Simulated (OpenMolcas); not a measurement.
**A workflow on SiH (SMILES [SiH])**

We compute a single-point energy (UHF/cc-pVDZ), then the energy (CASSCF(3,3)/cc-pVDZ), then the energy (CASPT2(3,3)/cc-pVDZ), then the energy (SC-NEVPT2(3,3)/cc-pVDZ), then the energy (MRCI(3,3)/cc-pVDZ) of SiH. 

Program for the calculation: OpenMolcas 26.06.

**1. The structure to begin with**

The species is SiH (2 atoms), meant as a doublet with charge 0. As SMILES, `[SiH]`. The Si1–H2 distance was set to 2.275 Å, away from the relaxed value.

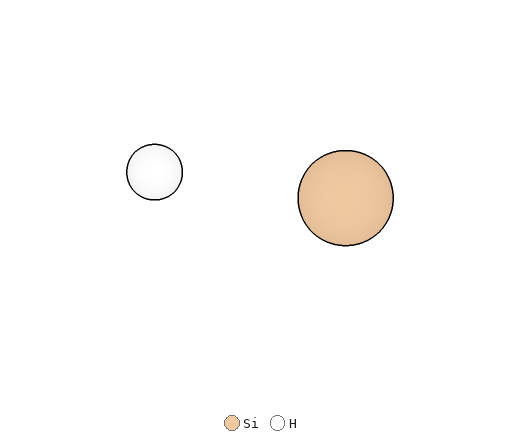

The structure, seen from a chosen angle (silicon light orange, hydrogen white).

**2. A single-point energy at UHF/cc-pVDZ (run 1)**

step1.inp reads:

```
* HSi Hartree-Fock

&gateway
  baslib=$CurrDir
  coord
  2
  angstrom
  Si       0.000000       0.000000      -0.758240
  H        0.000000       0.000000       1.516560
  basis=cc-pVDZ
  group=NoSym

&seward

&scf
  uhf
  spin=2
  scramble=0.25
  prorbitals=1 1
```

The basis set cc-pVDZ is read from a file made from the Basis Set Exchange's data (not shown).

Command:

```
$ export MOLCAS_MEM=1860
$ pymolcas step1.inp > step1.log
```

The program printed:

```text
--- Start Module: gateway ---
[...]
--- Stop Module: gateway /rc=_RC_ALL_IS_WELL_ ---
--- Start Module: seward ---
[...]
      Basis functions           23
--- Stop Module: seward /rc=_RC_ALL_IS_WELL_ ---
--- Start Module: scf ---
[...]
       Convergence after  24 Iterations
[...]
::    Total SCF energy                               -289.3698089424
[...]
      Total spin, S                                     0.7006871302
[...]
      Total electronic charge=   15.000000
      Total            charge=   -0.000000
[...]
      Dipole Moment (debye):
      Origin of the operator (angstrom)=    0.0000    0.0000   -0.6791
                   X= -1.1805E-04               Y=  1.5639E-04               Z= -1.1079E+00           Total=  1.1079E+00
      Quadrupole Moment (debye*angstrom):
[...]
--- Stop Module: scf /rc=_RC_ALL_IS_WELL_ ---
[...]
```

Run time: 1.9 s. Hardware: 1 thread of Intel Xeon Platinum 8488C (Sapphire Rapids), shared host; peak memory 0.37 GiB.

**3. A single-point energy at CASSCF(3,3)/cc-pVDZ (run 2)**

step2.inp reads:

```
* HSi CASSCF
>>> EXPORT MOLCAS_PRINT=2
&GATEWAY
BasLib=$CurrDir
Coord
2
angstrom
Si       0.000000       0.000000      -0.758240
H        0.000000       0.000000       1.516560
Basis=cc-pVDZ
Group=NoSym
&SEWARD
&RASSCF
FileOrb=$CurrDir/step1.UnaOrb
Spin=2
Nactel=3 0 0
Inactive=6
Ras2=3
OrbListing=Nothing
OrbAppear=Compact
```

The basis set cc-pVDZ is read from a file made from the Basis Set Exchange's data (not shown).

Command:

```
$ export MOLCAS_MEM=1860
$ pymolcas step2.inp > step2.log
```

The program printed:

```text
--- Start Module: gateway ---
[...]
--- Stop Module: gateway /rc=_RC_ALL_IS_WELL_ ---
--- Start Module: seward ---
[...]
      Basis functions           23
--- Stop Module: seward /rc=_RC_ALL_IS_WELL_ ---
--- Start Module: rasscf ---
[...]
      Number of active orbitals                  3
[...]
      Spin quantum number                      0.5
[...]
      Active orbitals                            3
[...]
      Number of CSFs                             8
[...]
      Number of root(s) required                 1
[...]
      Convergence after 13 iterations
[...]
      printout of CI-coefficients larger than  0.05 for root  1
      energy=    -289.392684
      conf/sym  111     Coeff  Weight
             1  2u0  -0.96130 0.92409
             4  udu  -0.08297 0.00688
             8  0u2  -0.25833 0.06673
      Natural orbitals and occupation numbers for root  1
      sym 1:   1.857356   1.000000   0.142644
      ************************************************************************************************************************
      *                                                    Final results                                                     *
[...]
::    RASSCF root number  1 Total energy:   -289.39268443
[...]
      Total electronic charge=   15.000000
      Total            charge=   -0.000000
[...]
      Dipole Moment (debye):
      Origin of the operator (angstrom)=    0.0000    0.0000   -0.6791
                   X=  2.5674E-05               Y= -2.8200E-05               Z= -1.1903E+00           Total=  1.1903E+00
      Quadrupole Moment (debye*angstrom):
[...]
--- Stop Module: rasscf /rc=_RC_ALL_IS_WELL_ ---
[...]
```

It took 1.9 s on 1 thread of Intel Xeon Platinum 8488C (Sapphire Rapids), shared host; peak memory 0.37 GiB.

**4. A single-point energy at CASPT2(3,3)/cc-pVDZ (run 3)**

step3.inp reads:

```
&gateway
  baslib
  $CurrDir
  coord
  2
  angstrom
  Si       0.000000       0.000000      -0.758240
  H        0.000000       0.000000       1.516560
  basis
  cc-pVDZ
  group
  NoSym

&seward

&rasscf
  fileorb
  $CurrDir/step2.RasOrb
  spin
  2
  nactel
  3 0 0
  inactive
  6
  ras2
  3
  orblisting
  Nothing
  orbappear
  Compact

&caspt2
  imaginary
  0.1
  frozen
  5
```

The basis set cc-pVDZ is read from a file made from the Basis Set Exchange's data (not shown).

Command:

```
$ export MOLCAS_MEM=1860
$ pymolcas step3.inp > step3.log
```

The program printed:

```text
--- Start Module: gateway ---
[...]
--- Stop Module: gateway /rc=_RC_ALL_IS_WELL_ ---
[...]
      Basis functions           23
[...]
--- Start Module: rasscf ---
[...]
      Number of active orbitals                  3
[...]
      Spin quantum number                      0.5
[...]
      Active orbitals                            3
[...]
      Number of CSFs                             8
[...]
      Number of root(s) required                 1
[...]
      Convergence after  4 iterations
[...]
      printout of CI-coefficients larger than  0.05 for root  1
      energy=    -289.392684
      conf/sym  111     Coeff  Weight
             1  2u0  -0.96130 0.92409
             4  udu  -0.08297 0.00688
             8  0u2  -0.25833 0.06673
      Natural orbitals and occupation numbers for root  1
      sym 1:   1.857355   1.000000   0.142645
      ************************************************************************************************************************
      *                                                    Final results                                                     *
[...]
::    RASSCF root number  1 Total energy:   -289.39268443
[...]
      Total electronic charge=   15.000000
      Total            charge=   -0.000000
[...]
      Dipole Moment (debye):
      Origin of the operator (angstrom)=    0.0000    0.0000   -0.6791
                   X=  1.8259E-05               Y= -1.9957E-05               Z= -1.1903E+00           Total=  1.1903E+00
      Quadrupole Moment (debye*angstrom):
[...]
--- Stop Module: rasscf /rc=_RC_ALL_IS_WELL_ ---
--- Start Module: caspt2 ---
[...]
 ###    WARNING: User changed nr of frozen orbitals.                         ###
 ###############################################################################
[...]
      E2 (Variational):          -0.0521378900
      Total energy:            -289.4448223222
[...]
      Reference weight:           0.96783
[...]
::    CASPT2 Root  1     Total energy:   -289.44482232
[...]
--- Stop Module: caspt2 /rc=_RC_ALL_IS_WELL_ ---
[...]
```

It took 1.8 s on 1 thread of Intel Xeon Platinum 8488C (Sapphire Rapids), shared host; peak memory 0.37 GiB.

**5. The energy at SC-NEVPT2(3,3)/cc-pVDZ (run 4)**

step4.inp reads:

```
&GATEWAY
 BasLib=$CurrDir
 Coord
 2
 angstrom
 Si       0.000000       0.000000      -0.758240
 H        0.000000       0.000000       1.516560
 Basis=cc-pVDZ
 Group=NoSym

&SEWARD

&RASSCF
 FileOrb=$CurrDir/step2.RasOrb
 Spin=2
 Nactel=3 0 0
 Inactive=6
 Ras2=3
 OrbListing=Nothing
 OrbAppear=Compact

&CASPT2
 SC-NEVPT2
 Frozen=5
```

The basis set cc-pVDZ is read from a file made from the Basis Set Exchange's data (not shown).

Command:

```
$ export MOLCAS_MEM=1860
$ pymolcas step4.inp > step4.log
```

The program printed:

```text
--- Start Module: gateway ---
[...]
--- Stop Module: gateway /rc=_RC_ALL_IS_WELL_ ---
[...]
      Basis functions           23
[...]
--- Start Module: rasscf ---
[...]
      Number of active orbitals                  3
[...]
      Spin quantum number                      0.5
[...]
      Active orbitals                            3
[...]
      Number of CSFs                             8
[...]
      Number of root(s) required                 1
[...]
      Convergence after  4 iterations
[...]
      printout of CI-coefficients larger than  0.05 for root  1
      energy=    -289.392684
      conf/sym  111     Coeff  Weight
             1  2u0  -0.96130 0.92409
             4  udu  -0.08297 0.00688
             8  0u2  -0.25833 0.06673
      Natural orbitals and occupation numbers for root  1
      sym 1:   1.857355   1.000000   0.142645
      ************************************************************************************************************************
      *                                                    Final results                                                     *
[...]
::    RASSCF root number  1 Total energy:   -289.39268443
[...]
      Total electronic charge=   15.000000
      Total            charge=   -0.000000
[...]
      Dipole Moment (debye):
      Origin of the operator (angstrom)=    0.0000    0.0000   -0.6791
                   X=  1.8259E-05               Y= -1.9957E-05               Z= -1.1903E+00           Total=  1.1903E+00
      Quadrupole Moment (debye*angstrom):
[...]
--- Stop Module: rasscf /rc=_RC_ALL_IS_WELL_ ---
--- Start Module: caspt2 ---
[...]
 ###    WARNING: User changed nr of frozen orbitals.                         ###
 ###############################################################################
[...]
      E2 (Variational):          -0.0525156762
[...]
      E2 (Variational):          -0.0524610884
      Total energy:            -289.4451455206
[...]
      Reference weight:           0.96647
[...]
::    SC-NEVPT2 Root  1     Total energy:   -289.44514552
[...]
--- Stop Module: caspt2 /rc=_RC_ALL_IS_WELL_ ---
[...]
```

Run time: 1.7 s. Hardware: 1 thread of Intel Xeon Platinum 8488C (Sapphire Rapids), shared host; peak memory 0.37 GiB.

**6. The energy at MRCI(3,3)/cc-pVDZ (run 5)**

step5.inp reads:

```
&gateway
baslib=$CurrDir
coord
2
angstrom
Si       0.000000       0.000000      -0.758240
H        0.000000       0.000000       1.516560
basis=cc-pVDZ
group=NoSym
&seward
&rasscf
fileorb=$CurrDir/step2.RasOrb
spin=2
nactel=3 0 0
inactive=6
ras2=3
orblisting=Nothing
orbappear=Compact
&motra
lumorb
frozen=5
&guga
electrons=5
spin=2
inactive=1
active=3
ciall=1
&mrci
sdci
```

The basis set cc-pVDZ is read from a file made from the Basis Set Exchange's data (not shown).

Command:

```
$ export MOLCAS_MEM=1860
$ pymolcas step5.inp > step5.log
```

The program printed:

```text
--- Start Module: gateway ---
[...]
--- Stop Module: gateway /rc=_RC_ALL_IS_WELL_ ---
[...]
      Basis functions           23
[...]
      Number of active orbitals                  3
[...]
      Spin quantum number                      0.5
[...]
      Active orbitals                            3
[...]
      Number of CSFs                             8
[...]
      Number of root(s) required                 1
[...]
      Convergence after  4 iterations
[...]
      printout of CI-coefficients larger than  0.05 for root  1
      energy=    -289.392684
      conf/sym  111     Coeff  Weight
             1  2u0  -0.96130 0.92409
             4  udu  -0.08297 0.00688
             8  0u2  -0.25833 0.06673
      Natural orbitals and occupation numbers for root  1
      sym 1:   1.857355   1.000000   0.142645
      ************************************************************************************************************************
      *                                                    Final results                                                     *
[...]
::    RASSCF root number  1 Total energy:   -289.39268443
[...]
      Dipole Moment (debye):
      Origin of the operator (angstrom)=    0.0000    0.0000   -0.6791
                   X=  1.8259E-05               Y= -1.9957E-05               Z= -1.1903E+00           Total=  1.1903E+00
      Quadrupole Moment (debye*angstrom):
[...]
      *** WARNING: Default frozen orbitals is overwritten by user input.
      *** Default values:   2
[...]
--- Start Module: guga ---
[...]
--- Stop Module: guga /rc=_RC_ALL_IS_WELL_ ---
--- Start Module: mrci ---
[...]
       (But an ACPF correction will be computed)
       USE THE DEFAULT ACPF G-VALUE GFAC=  0.40000000000000002
[...]
                      CI ENERGY:  -289.46399755
[...]
                ACPF CORRECTION:    -0.00286064
[...]
      Total electronic charge=   15.000000
      Total            charge=    0.000000
[...]
     ACPF CORRECTION:     -0.00286064
[...]
  CI State   1     Total energy:   -289.46399755     QDav:     -0.00489873     QACPF:     -0.00286064
[...]
--- Stop Module: mrci /rc=_RC_ALL_IS_WELL_ ---
[...]
```

Run time: 1.9 s. Hardware: 1 thread of Intel Xeon Platinum 8488C (Sapphire Rapids), shared host; peak memory 0.37 GiB.

**7. Results**

```
                                                     quantity          value
                             run 1, UHF/cc-pVDZ: total energy  -289.36981 Eh
                            run 1, UHF/cc-pVDZ: dipole moment         1.11 D
       run 1, UHF/cc-pVDZ: HOMO energy (highest over α and β)       -8.42 eV
        run 1, UHF/cc-pVDZ: LUMO energy (lowest over α and β)       -0.18 eV
                                     run 1, UHF/cc-pVDZ: ⟨S²⟩          1.192
                     run 2, CASSCF(3,3)/cc-pVDZ: total energy  -289.39268 Eh
   run 2, CASSCF(3,3)/cc-pVDZ: dipole moment (CASSCF density)         1.19 D
                     run 3, CASPT2(3,3)/cc-pVDZ: total energy  -289.44482 Eh
   run 3, CASPT2(3,3)/cc-pVDZ: dipole moment (CASSCF density)         1.19 D
                  run 4, SC-NEVPT2(3,3)/cc-pVDZ: total energy  -289.44515 Eh
run 4, SC-NEVPT2(3,3)/cc-pVDZ: dipole moment (CASSCF density)         1.19 D
                       run 5, MRCI(3,3)/cc-pVDZ: total energy  -289.46400 Eh
     run 5, MRCI(3,3)/cc-pVDZ: dipole moment (CASSCF density)         1.19 D
```

In words: ⟨S²⟩ (run 1, UHF/cc-pVDZ) is 1.19 where a pure doublet has 0.75: the reference is spin-contaminated.
